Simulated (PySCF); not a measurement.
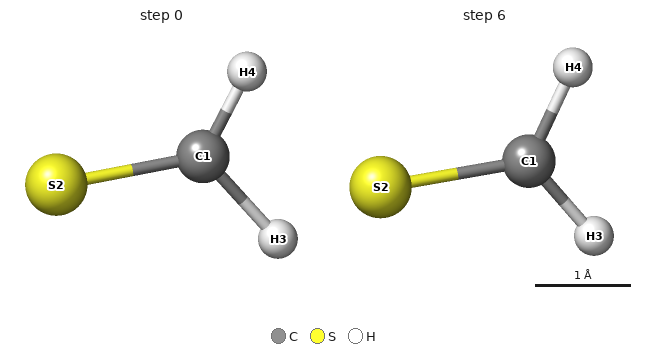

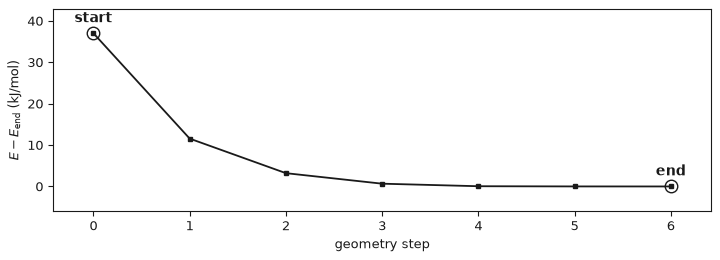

First and last geometry of a relaxation of CH2S, with the history of the run. The picture is a ball-and-stick view, seen at a tilt.

The start comes from MMFF94s. Its atoms were then displaced at random by about 0.03 Å.

Level of theory: PySCF, PBE0-D3(BJ)/def2-SVP geometry optimisation, gas phase. 

Q: Read the history and describe the run.

A: It converged. H3 moves most after the best rigid fit: 0.083 Å. Largest moves by element: H 0.083 Å, C 0.060 Å, S 0.031 Å. Near-neighbour distances that change, for instance: C1–H3 1.236 → 1.102 Å, C1–H4 1.016 → 1.101 Å, C1–S2 1.593 → 1.606 Å. Among the angles between lasting bonds that change: H3–C1–H4 111.7° → 115.2°, S2–C1–H4 125.7° → 122.4°. The energy falls by 37.0 kJ/mol in 6 geometry steps. Cost: 2.9 s on 1 thread of Arm Neoverse V1, on a shared host.
